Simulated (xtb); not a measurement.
# CH3NO3Ru (RuO3(NMe)) at GFN0-xTB

Aim: the vertical singlet–triplet gap of CH3NO3Ru (RuO3(NMe)) at GFN0-xTB, from 2 runs. 

Program for the calculation: xtb 6.7.1.

2 further runs of the same task are left out: 2 set aside as unsound or not needed.

**1. The structure to begin with**

The species is CH3NO3Ru (9 atoms), meant as a singlet with charge 0. SMILES: `C[N]=[Ru](=[O])(=[O])=[O]`. Geometry: a GFN2-xTB relaxation, a rough one for these elements and not checked as a minimum.

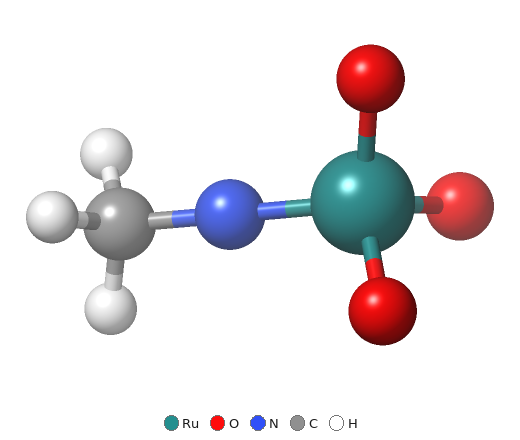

The structure, seen from a chosen angle (ruthenium teal, oxygen red, nitrogen blue, carbon grey, hydrogen white).

**2. Energy and gradient at GFN0-xTB**

Contents of struc.xyz:

```xyz
9
RuO3(NMe)
Ru     0.705920     1.225860     0.486050
O      0.686570     1.229490     2.114270
O      2.240370     1.200140    -0.058550
O     -0.072280     2.535660    -0.087960
N     -0.078340    -0.143210    -0.057600
C     -0.737120    -1.281640    -0.507850
H     -1.787630    -1.255750    -0.194020
H     -0.694050    -1.331520    -1.602540
H     -0.263430    -2.179030    -0.091790
```

Launch:

```
$ xtb -c 0 --gfn0 --grad -- struc.xyz > run.log
```

Standard output, cut to the lines that bear on the results:

```text
* xtb version 6.7.1
[...]
[WARNING] Please study the warnings concerning your input carefully
-1- prog_main_parseArguments: The use of '--gfn0' is discouraged, please use '--gfn 0' next time
########################################################################
[...]
          :  # basis functions                  36          :
[...]
          :  # electrons                        38          :
[...]
 Zeroth order Hamiltonian       ...        0 min,  0.000 sec ( 14.054%)
[...]
         ::                     SUMMARY                     ::
         :::::::::::::::::::::::::::::::::::::::::::::::::::::
         :: total energy             -19.974152668517 Eh    ::
         :: gradient norm              0.041199703286 Eh/a0 ::
         :: HOMO-LUMO gap              5.352774383101 eV    ::
         ::.................................................::
         :: H0 energy                -19.869814450865 Eh    ::
         :: repulsion energy           0.168529040185 Eh    ::
         :: electrostat energy        -0.257476224914 Eh    ::
         :: -> Gsolv                   0.000000000000 Eh    ::
         ::    -> Gsasa                0.000000000000 Eh    ::
         ::    -> Gshift               0.000000000000 Eh    ::
         :: dispersion energy         -0.002725415839 Eh    ::
         :: short-range corr.         -0.012665617084 Eh    ::
         :: add. restraining           0.000000000000 Eh    ::
         :: total charge               0.000000000000 e     ::
         :::::::::::::::::::::::::::::::::::::::::::::::::::::
[...]
        19        2.0000           -0.4193858             -11.4121 (HOMO)
        20                         -0.2226750              -6.0593 (LUMO)
[...]
     #   Z          covCN         q      C6AA      α(0)
     1  44 Ru       3.298     0.902   274.349    35.023
     2   8 O        0.809    -0.298    19.701     5.955
     3   8 O        0.809    -0.298    19.695     5.954
     4   8 O        0.809    -0.298    19.701     5.955
     5   7 N        1.771    -0.616    38.017     9.163
     6   6 C        3.689     0.198    19.726     6.429
     7   1 H        0.924     0.137     1.483     1.904
     8   1 H        0.924     0.137     1.483     1.904
     9   1 H        0.924     0.137     1.483     1.905
[...]
     #   Z sym  total        # sym  WBO       # sym  WBO       # sym  WBO
 ---------------------------------------------------------------------------
     1  44 Ru   6.545 --     4 O    1.631     2 O    1.630     3 O    1.630
                             5 N    1.570
     2   8 O    1.967 --     1 Ru   1.630     4 O    0.113     3 O    0.113
     3   8 O    1.966 --     1 Ru   1.630     4 O    0.113     2 O    0.113
                             5 N    0.100
     4   8 O    1.968 --     1 Ru   1.631     2 O    0.113     3 O    0.113
     5   7 N    2.863 --     1 Ru   1.570     6 C    0.983     3 O    0.100
     6   6 C    3.940 --     5 N    0.983     8 H    0.969     9 H    0.969
                             7 H    0.969
     7   1 H    0.989 --     6 C    0.969
     8   1 H    0.989 --     6 C    0.969
     9   1 H    0.989 --     6 C    0.969
 ---------------------------------------------------------------------------
[...]
          | TOTAL ENERGY              -19.974152668517 Eh   |
          | GRADIENT NORM               0.041199703286 Eh/α |
          | HOMO-LUMO GAP               5.352774383101 eV   |
           -------------------------------------------------
[...]
```

Standard error:

```text
normal termination of xtb
```

It took 0.026 s on 1 thread of Intel Xeon 6975P-C (Granite Rapids), shared host.

**3. The triplet**

Contents of .CHRG:

```
0
```

Contents of .UHF:

```
2
```

Contents of mol.xyz:

```xyz
9
RuO3(NMe)
Ru     0.70592     1.22586     0.48605
O      0.68657     1.22949     2.11427
O      2.24037     1.20014    -0.05855
O     -0.07228     2.53566    -0.08796
N     -0.07834    -0.14321    -0.05760
C     -0.73712    -1.28164    -0.50785
H     -1.78763    -1.25575    -0.19402
H     -0.69405    -1.33152    -1.60254
H     -0.26343    -2.17903    -0.09179
```

Launch:

```
$ xtb mol.xyz --grad --gfn0 > mol.out 2> xtb.err
```

Standard output, cut to the lines that bear on the results:

```text
* xtb version 6.7.1
[...]
          :  # basis functions                  36          :
[...]
          :  # electrons                        38          :
[...]
 Zeroth order Hamiltonian       ...        0 min,  0.000 sec ( 12.887%)
[...]
         ::                     SUMMARY                     ::
         :::::::::::::::::::::::::::::::::::::::::::::::::::::
         :: total energy             -19.780034284196 Eh    ::
         :: gradient norm              0.118264047297 Eh/a0 ::
         :: HOMO-LUMO gap              0.002026149499 eV    ::
         ::.................................................::
         :: H0 energy                -19.675696066545 Eh    ::
         :: repulsion energy           0.168529040185 Eh    ::
         :: electrostat energy        -0.257476224914 Eh    ::
         :: -> Gsolv                   0.000000000000 Eh    ::
         ::    -> Gsasa                0.000000000000 Eh    ::
         ::    -> Gshift               0.000000000000 Eh    ::
         :: dispersion energy         -0.002725415839 Eh    ::
         :: short-range corr.         -0.012665617084 Eh    ::
         :: add. restraining           0.000000000000 Eh    ::
         :: total charge               0.000000000000 e     ::
         :::::::::::::::::::::::::::::::::::::::::::::::::::::
[...]
        20        0.5098           -0.2226750              -6.0593 (HOMO)
        21        0.4902           -0.2226005              -6.0573 (LUMO)
[...]
     #   Z          covCN         q      C6AA      α(0)
     1  44 Ru       3.298     0.902   274.349    35.023
     2   8 O        0.809    -0.298    19.701     5.955
     3   8 O        0.809    -0.298    19.695     5.954
     4   8 O        0.809    -0.298    19.701     5.955
     5   7 N        1.771    -0.616    38.017     9.163
     6   6 C        3.689     0.198    19.726     6.429
     7   1 H        0.924     0.137     1.483     1.904
     8   1 H        0.924     0.137     1.483     1.904
     9   1 H        0.924     0.137     1.483     1.905
[...]
          | TOTAL ENERGY              -19.780034284196 Eh   |
          | GRADIENT NORM               0.118264047297 Eh/α |
          | HOMO-LUMO GAP               0.002026149499 eV   |
           -------------------------------------------------
[...]
```

Standard error:

```text
normal termination of xtb
```

Wall time 0.025 s (1 thread of Intel Xeon 6975P-C (Granite Rapids), shared host).

**4. What came out**

Level: GFN0-xTB.

| quantity | value |
| --- | --- |
| singlet: total energy | -19.97415 Eh |
| singlet: dipole moment | 1.17 D |
| singlet: HOMO energy | -11.41 eV |
| singlet: LUMO energy | -6.06 eV |
| singlet: HOMO–LUMO gap | 5.35 eV |
| singlet: dispersion energy | -7.16 kJ/mol |
| singlet: largest force on an atom | 0.916 eV/Å |
| singlet: mean polarisability (D4 model) | 74.2 bohr³ |
| triplet: total energy | -19.78003 Eh |
| triplet: dipole moment | 4.85 D |
| triplet: HOMO energy (partly filled) | -6.06 eV |
| triplet: LUMO energy | -6.06 eV |
| triplet: dispersion energy | -7.16 kJ/mol |
| triplet: largest force on an atom | 3.968 eV/Å |
| triplet: mean polarisability (D4 model) | 74.2 bohr³ |
| vertical energy of the triplet above the singlet | 5.282 eV |

**Reading.** The method runs without spin polarisation, so open shells lack the exchange term that lowers high spin: such gaps come out too high and can have the wrong sign. The largest force (singlet) is 0.92 eV/Å: the shape isn't a stationary point for this species at this level. At this shape the triplet lies 5.28 eV (122 kcal/mol) above the singlet.
